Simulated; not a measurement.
C₂HGaN (charge +1)

Input file:

```
crystal:
  periodic: [false, false, false]
  atoms:
    - symbol: C
      position_ang: [0.028471, -0.941728, -0.164715]
    - symbol: C
      position_ang: [-1.015707, -1.686298, 0.370945]
    - symbol: Ga
      position_ang: [1.507666, 0.453679, -1.572335]
    - symbol: "N"
      position_ang: [0.096285, -1.563959, 1.077823]
    - symbol: H
      position_ang: [-2.006978, -2.161333, 0.437914]
basis:
  gaussian: {orbitals: def2-TZVPD}
hamiltonian: {xc: pbe0}
output: {forces: true, orbitals: {seedname: orbitals}}
total_charge: 1
```

Launched as:

```sh
dft run input.yaml --threads 1 --pin off --max-ram 2610MiB --events-out events.jsonl --progress --plain --runs-dir runs
```

Geometry: BLYP-D3(BJ)/def2-SVP.

Computed with an electronic-structure code, isolated molecule in a Gaussian basis; Kohn-Sham density functional theory, functional PBE0.

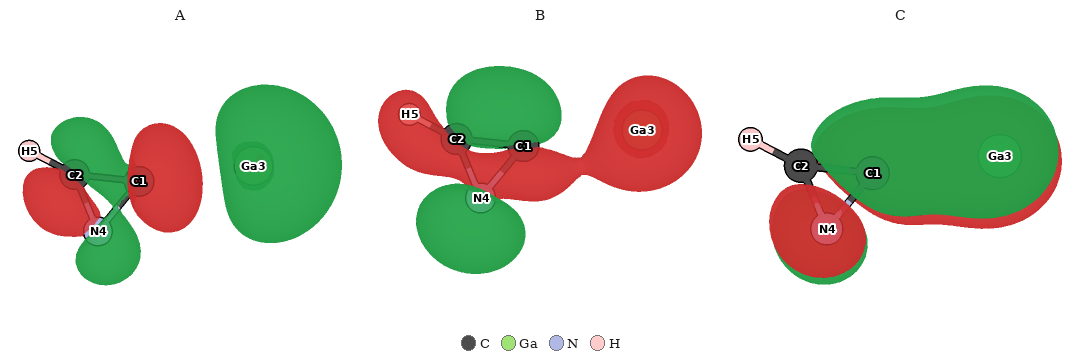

Figure 1. Three frontier orbitals at ±0.08 Å⁻³ᐟ² (green and red are the two phases), in no order.

**Which picture is the HOMO−1, the HOMO and the LUMO?**

B is the HOMO−1 (−14.59 eV). By Hirshfeld shares it lies mainly on N4 (about 45 %), C1 (about 25 %), C2 (about 15 %) and Ga3 (about 10 %); it is symmetric in the molecular plane (an in-plane orbital: σ, lone-pair or in-plane π type). A is the HOMO (−12.95 eV). Its weight (Hirshfeld) is mainly on Ga3 (about 50 %), C1 (about 30 %), C2 (about 10 %) and N4 (about 10 %); it is symmetric in the molecular plane (an in-plane orbital: σ, lone-pair or in-plane π type). C is the LUMO (−7.61 eV). By Hirshfeld shares it lies mainly on Ga3 (about 35 %), C1 (about 35 %) and N4 (about 25 %); it changes sign across the molecular plane (π type); π-antibonding (a node) across C1–N4.

**What is the HOMO–LUMO gap?**

5.34 eV between the orbital energies.

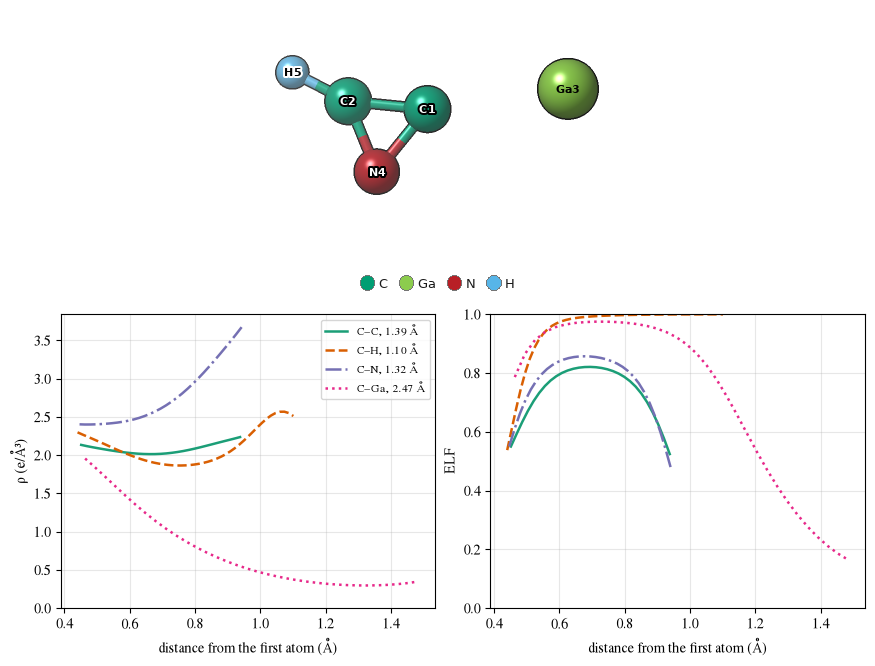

Figure 2. Electron density and ELF along straight lines between neighbouring atoms. The curves leave out the atomic cores. The structure is drawn too.

**What can be read from the curves?**

C–C (1.39 Å): ρ at the midpoint is about 2 e/Å³; the ELF peaks at about 0.80 between the atoms: localised, covalent bonding.
C–H (1.10 Å): the density is about 2.1 e/Å³ at the midpoint; the ELF climbs to about 1 towards the hydrogen, as it does in any bond to H; an ordinary covalent bond to hydrogen.
C–N (1.32 Å): ρ at the midpoint is about 2.5 e/Å³; the ELF peaks at about 0.85 between the atoms; a covalent bond.
C–Ga (2.47 Å): the density is about 0.31 e/Å³ at the midpoint; the ELF peaks at about 1 in the valence shell of C, 0.7 Å from its nucleus, and is about 0.45 at the midpoint.

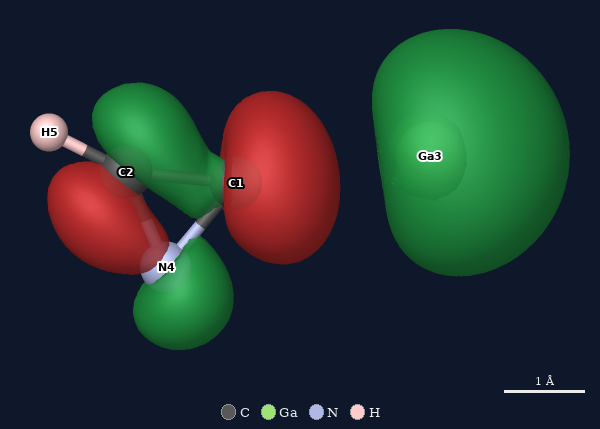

Figure 3. One frontier orbital at ±0.1 Å⁻³ᐟ² (green and red are the two phases), seen at a tilt.

**Which orbital is it: HOMO or LUMO?**

The HOMO, at −12.95 eV. Its weight (Hirshfeld) is mainly on Ga3 (about 50 %), C1 (about 30 %), C2 (about 10 %) and N4 (about 10 %); it is symmetric in the molecular plane (an in-plane orbital: σ, lone-pair or in-plane π type).

The run behind this (5 atoms in its input) needed 2.8 s of wall time on one thread of AMD EPYC 9R45 (Zen 5). The host was shared with other jobs. The program was a development build.
